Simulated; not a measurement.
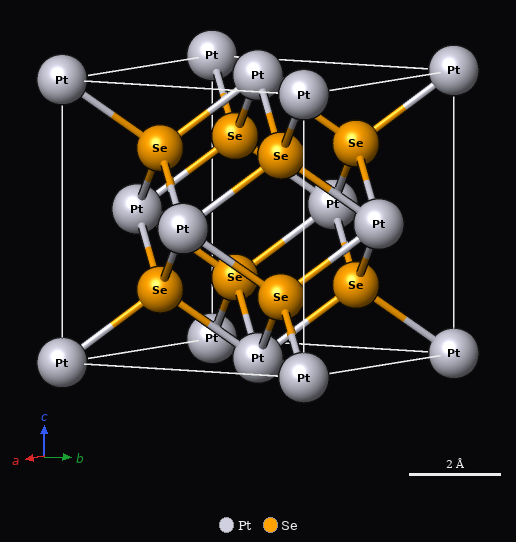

The structure (ball-and-stick view of the cell 4 times as large as that of the calculation, set on its symmetry axes, seen at an oblique angle). An atom can appear more than once, as a periodic image.

# PtSe2: Wannier-function calculation

System: PtSe2 (Fm-3m, 3 atoms in the cell).
Method: DFT, PBE, plane waves, PAW.

The structure was built on a prototype by a generator. The geometry comes from this level: r2SCAN.

### Input
```yaml
crystal:
  lattice:
    - [0.0, 3.1308957809, 3.1308957809]
    - [3.1308957809, 0.0, 3.1308957809]
    - [3.1308957809, 3.1308957809, 0.0]
  atoms:
    - { symbol: Pt, position: [0.0, 0.0, 0.0] }
    - { symbol: Se, position: [0.25, 0.25, 0.25] }
    - { symbol: Se, position: [0.75, 0.75, 0.75] }
kpoints:
  mp_grid: { grid: [6, 6, 6] }
  band_path:
    path:
      - [[0.0, 0.0, 0.0], [0.5, -6.954799982441e-35, 0.5], [0.625, 0.25, 0.625]]
      - [[0.375, 0.375, 0.75], [0.0, 0.0, 0.0], [0.5, 0.5, 0.5], [0.5, 0.25, 0.75], [0.5, -6.954799982441e-35, 0.5]]
    npoints: 10
hamiltonian:
  xc: pbe
scf:
  occupations: { method: fermi_dirac, width: 0.02 }
  n_extra_bands: 6
output:
  forces: false
  stress: false
  eigenvalues: true
  wannier:
    kmesh: [4, 4, 4]
    projections: [{ species: Si, l: p }]
    minimise: true
    write_hr: true
    conv_tol: 1.0e-08
    max_iter: 1000
    disentanglement: { window: [-11.87, 30.13], frozen_window: [6.13, 15.63] }
```

Command:
```bash
dft run input.yaml --threads 4 --pin off --max-ram 3686MiB --backend cpu --events-out ev --progress --plain --runs-dir out
```

### The program's output
```
Error: inconsistent input (output.wannier.projections[].species, crystal.atoms): output.wannier: Si is not a species of this cell
```

### Outcome

- outcome: refused by the program
- space group (tolerance 0.01 Å): Fm-3m (225)
- hardware: 4 threads of Arm Neoverse V1, 24 GiB of memory available, shared host

### Diagnosis

Some settings of this run were drawn to be unusual or wrong. The program refused the input: “inconsistent input (output.wannier.projections[].species, crystal.atoms): output.wannier: Si is not a species of this cell”

The run behind this (3 atoms in its input) lasted 0.04 s of wall time on 4 threads of Arm Neoverse V1. The machine was shared, so the time is rough. The program was a development build.
